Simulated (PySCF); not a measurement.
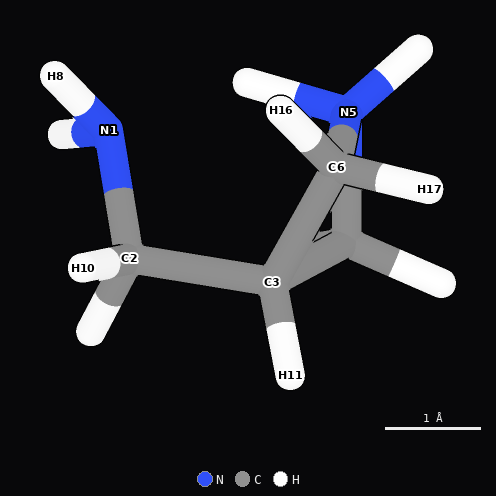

Fig. 1: The structure as given in the input (stick view, seen at a tilt; atoms are numbered from 1 in the order of the input).

**Spin–spin coupling calculation, with input and output: C4H11N2 (charge +1)**

System: C4H11N2, charge +1, SMILES NCC1C[NH2+]C1.
Method: B97-2/6-311+G(2d,p) indirect spin-spin coupling, non-relativistic, gas phase (PySCF 2.14.0).

Some settings of this run were made unusual or wrong on purpose. The geometry comes from this level: GFN2-xTB. Figures and captions count atoms from 1; the log counts them from 0 in places.

Input:
```
{"job": {"kind": "j", "xc": "B97-2", "basis": "6-311+G(2d,p)", "scf": {"conv": 0.001, "max_cycle": 86}}, "charge": 1, "multiplicity": 1}
N      1.437978    -0.722663     0.478275
C      1.273807     0.655604    -0.033913
C     -0.203145     0.916943    -0.356561
C     -0.806651    -0.250822    -1.154400
N     -1.060709    -0.903331     0.154391
C     -1.107938     0.437075     0.790482
H      2.063674    -1.264696    -0.106517
H      1.826567    -0.728132     1.414379
H      1.864876     0.806380    -0.939151
H      1.607627     1.386943     0.704605
H     -0.349745     1.923658    -0.735787
H     -1.728484     0.012637    -1.670593
H     -0.152020    -0.810369    -1.819385
H     -0.029937    -1.224011     0.427537
H     -1.825137    -1.567479     0.271259
H     -0.712374     0.471207     1.803690
H     -2.105388     0.873086     0.761779
```

The first line tells a small driver script what to run in PySCF; the rest is the geometry in Å.

Machine: 1 CPU thread, shared host.

Command:
```bash
OMP_NUM_THREADS=1 python <driver script> task.json out
```

Output:
```
final grid: 125912 points
cycle   1  E = -268.2537193340  dE =  9.756e-01  |g| = 2.981e-01  |ddm| = 3.388e+00
cycle   2  E = -268.2500030949  dE =  3.716e-03  |g| = 3.359e-01  |ddm| = 7.015e-01
cycle   3  E = -268.2742600018  dE = -2.426e-02  |g| = 6.383e-02  |ddm| = 3.287e-01
cycle   4  E = -268.2750178995  dE = -7.579e-04  |g| = 1.538e-02  |ddm| = 5.612e-02
converged SCF energy = -268.2750178995

Indirect spin-spin couplings (Hz)
  i      j    bonds     total        FC       PSO       DSO        SD
  0 N    1 C    1     -4.474    -3.151    -0.440    -0.089    -0.794
  0 N    2 C    2     -1.529    -1.465    -0.012    -0.013    -0.038
  0 N    3 C    3     -0.293    -0.295     0.007    -0.012     0.007
  0 N    4 N    4      8.080     8.097    -0.028     0.012    -0.002
  0 N    5 C    3     -0.285    -0.286     0.006    -0.012     0.007
  0 N    6 H    1    -65.259   -62.685    -2.164    -0.298    -0.111
  0 N    7 H    1    -65.244   -62.669    -2.165    -0.298    -0.111
  0 N    8 H    2      0.775     0.880    -0.202     0.083     0.013
  0 N    9 H    2      0.778     0.884    -0.202     0.083     0.013
  0 N   10 H    3     -4.981    -5.042    -0.123     0.188    -0.002
  0 N   11 H    4      0.255     0.214    -0.134     0.161     0.014
  0 N   14 H    5      0.311     0.391    -0.127     0.136    -0.088
  0 N   16 H    4      0.259     0.218    -0.134     0.161     0.014
  1 C    2 C    1     32.885    33.337    -0.719     0.267         -
  1 C    3 C    2     -1.864    -1.774    -0.121     0.031         -
  1 C    4 N    3      0.698     0.704    -0.011    -0.001     0.005
  1 C    5 C    2     -1.863    -1.773    -0.121     0.031         -
  1 C    6 H    2     -2.568    -2.602     0.368    -0.333         -
  1 C    7 H    2     -2.567    -2.603     0.369    -0.334         -
  1 C    8 H    1    127.654   126.432     0.287     0.935         -
  1 C    9 H    1    127.656   126.434     0.287     0.935         -
  1 C   10 H    2      1.346     1.403     0.011    -0.068         -
  1 C   11 H    3      5.902     6.001     0.317    -0.416         -
  1 C   12 H    3      4.315     4.316    -0.131     0.131         -
  1 C   13 H    4     -0.269    -0.364    -0.226     0.320         -
  1 C   14 H    4     -0.709    -0.653     0.476    -0.532         -
  1 C   15 H    3      4.324     4.324    -0.133     0.132         -
  1 C   16 H    3      5.897     5.996     0.316    -0.415         -
  2 C    3 C    1     27.351    26.861     0.228     0.262         -
  2 C    4 N    2      1.668     1.678    -0.007    -0.029     0.026
  2 C    5 C    1     27.324    26.833     0.229     0.262         -
  2 C    6 H    3      1.904     1.958     0.314    -0.367         -
  2 C    7 H    3      1.917     1.970     0.314    -0.368         -
  2 C    8 H    2     -3.059    -2.983    -0.098     0.021         -
  2 C    9 H    2     -3.069    -2.993    -0.098     0.022         -
  2 C   10 H    1    135.109   133.863     0.172     1.074         -
  2 C   11 H    2     -3.537    -3.620     0.171    -0.089         -
  2 C   12 H    2     -2.587    -2.717     0.264    -0.134         -
  2 C   13 H    3      2.935     2.980    -0.316     0.271         -
  2 C   14 H    3      9.055     9.224     0.547    -0.716         -
  2 C   15 H    2     -2.593    -2.723     0.264    -0.134         -
  2 C   16 H    2     -3.542    -3.624     0.171    -0.089         -
  3 C    4 N    1     -4.648    -2.916    -0.776    -0.102    -0.854
  3 C    5 C    2     -7.034    -6.867    -0.217     0.051         -
  3 C    6 H    4     -0.153    -0.109     0.026    -0.071         -
  3 C    8 H    3      3.372     3.409    -0.055     0.018         -
  3 C    9 H    3      8.393     8.498     0.336    -0.441         -
  3 C   10 H    2     -2.053    -2.083     0.200    -0.170         -
  3 C   11 H    1    137.607   136.724    -0.055     0.938         -
  3 C   12 H    1    136.583   135.704    -0.093     0.972         -
  3 C   13 H    2     -4.061    -4.203    -0.011     0.152         -
  3 C   14 H    2     -1.685    -1.851     0.648    -0.482         -
  3 C   15 H    3      9.094     9.255     0.415    -0.576         -
  3 C   16 H    3      1.596     1.690     0.021    -0.115         -
  4 N    5 C    1     -4.651    -2.918    -0.777    -0.102    -0.854
  4 N    6 H    5      1.056     1.067    -0.068     0.080    -0.023
  4 N    7 H    5      1.061     1.072    -0.068     0.080    -0.023
  4 N   10 H    3     -6.208    -6.287    -0.186     0.222     0.043
  4 N   11 H    2      1.439     1.574    -0.196     0.066    -0.005
  4 N   12 H    2     -0.568    -0.430    -0.198     0.063    -0.004
  4 N   13 H    1    -53.838   -53.072    -0.165    -0.519    -0.082
  4 N   14 H    1    -71.855   -70.017    -1.312    -0.384    -0.141
  4 N   15 H    2     -0.570    -0.431    -0.198     0.063    -0.003
  4 N   16 H    2      1.434     1.569    -0.196     0.066    -0.005
  5 C    7 H    4     -0.154    -0.109     0.026    -0.071         -
  5 C    8 H    3      8.402     8.508     0.336    -0.441         -
  5 C    9 H    3      3.405     3.442    -0.057     0.020         -
  5 C   10 H    2     -2.052    -2.082     0.201    -0.170         -
  5 C   11 H    3      1.601     1.695     0.021    -0.115         -
  5 C   12 H    3      9.111     9.271     0.415    -0.576         -
  5 C   13 H    2     -4.062    -4.204    -0.011     0.153         -
  5 C   14 H    2     -1.688    -1.854     0.647    -0.481         -
  5 C   15 H    1    136.643   135.765    -0.094     0.972         -
  5 C   16 H    1    137.652   136.769    -0.055     0.938         -
  6 H    7 H    2    -11.973   -12.027     4.273    -4.220         -
  6 H    8 H    3      9.592     9.508    -0.358     0.442         -
  6 H    9 H    3      3.244     3.639     2.286    -2.682         -
  6 H   11 H    5      0.164     0.396     1.287    -1.519         -
  6 H   12 H    5      0.306     0.204    -0.985     1.088         -
  6 H   13 H    6     -0.534    -0.458     0.023    -0.099         -
  6 H   14 H    6     -0.191     0.015     1.358    -1.563         -
  6 H   15 H    5     -0.197     0.002     1.562    -1.761         -
  6 H   16 H    5     -0.440    -0.174     1.775    -2.041         -
  7 H    8 H    3      3.234     3.630     2.285    -2.681         -
  7 H    9 H    3      9.596     9.512    -0.356     0.440         -
  7 H   11 H    5     -0.439    -0.173     1.775    -2.041         -
  7 H   12 H    5     -0.196     0.003     1.560    -1.760         -
  7 H   13 H    6     -0.536    -0.461     0.017    -0.092         -
  7 H   14 H    6     -0.191     0.015     1.355    -1.561         -
  7 H   15 H    5      0.306     0.203    -0.989     1.092         -
  7 H   16 H    5      0.162     0.395     1.286    -1.519         -
  8 H    9 H    2    -13.532   -13.307     1.842    -2.066         -
  8 H   10 H    3      1.909     1.931     0.171    -0.194         -
  8 H   11 H    4     -0.605    -0.411     1.015    -1.209         -
  8 H   12 H    4     -0.187    -0.291    -0.881     0.984         -
  8 H   13 H    5      0.319     0.498     0.813    -0.992         -
  8 H   14 H    5     -0.306    -0.046     1.770    -2.030         -
  8 H   15 H    4     -0.342    -0.074     1.470    -1.738         -
  8 H   16 H    4      1.093     1.347     1.615    -1.868         -
  9 H   10 H    3      1.902     1.925     0.172    -0.195         -
  9 H   11 H    4      1.085     1.338     1.615    -1.868         -
  9 H   12 H    4     -0.348    -0.080     1.471    -1.739         -
  9 H   13 H    5      0.319     0.498     0.811    -0.989         -
  9 H   14 H    5     -0.306    -0.045     1.769    -2.029         -
  9 H   15 H    4     -0.188    -0.293    -0.890     0.995         -
  9 H   16 H    4     -0.603    -0.409     1.013    -1.207         -
 10 H   11 H    3      5.521     5.531     0.110    -0.120         -
 10 H   12 H    3      0.621     0.869     1.413    -1.662         -
 10 H   13 H    4     -0.710    -0.293     1.856    -2.273         -
 10 H   14 H    4      4.272     4.608     2.201    -2.537         -
 10 H   15 H    3      0.623     0.871     1.414    -1.662         -
 10 H   16 H    3      5.521     5.531     0.111    -0.120         -
 11 H   12 H    2     -9.266    -9.014     2.022    -2.274         -
 11 H   13 H    3      6.098     6.477     2.492    -2.871         -
 11 H   14 H    3      4.338     4.429     0.586    -0.677         -
 11 H   15 H    4     -0.931    -0.549     1.947    -2.329         -
 11 H   16 H    4     -0.318    -0.338    -0.601     0.621         -
 12 H   13 H    3      4.186     4.169    -0.906     0.924         -
 12 H   14 H    3     -0.223     0.045     1.650    -1.918         -
 12 H   15 H    4      4.255     4.566     1.931    -2.242         -
 12 H   16 H    4     -0.932    -0.550     1.947    -2.329         -
 13 H   14 H    2     -3.786    -3.443     3.210    -3.553         -
 13 H   15 H    3      4.186     4.168    -0.908     0.926         -
 13 H   16 H    3      6.094     6.473     2.492    -2.871         -
 14 H   15 H    3     -0.222     0.046     1.648    -1.917         -
 14 H   16 H    3      4.338     4.428     0.585    -0.676         -
 15 H   16 H    2     -9.215    -8.962     2.024    -2.276         -
```

What the run reported:

- outcome: converged
- total energy: −268.275018 hartree
- HOMO: −12.22 eV
- LUMO: −3.97 eV
- wall time: 36 s
- peak memory: 0.88 GiB

Some settings of this run were drawn to be unusual or wrong. It converged; results that depend on the unusual settings are not reference values.

Hardware: one thread of Arm Neoverse V2. The machine was shared with other jobs.
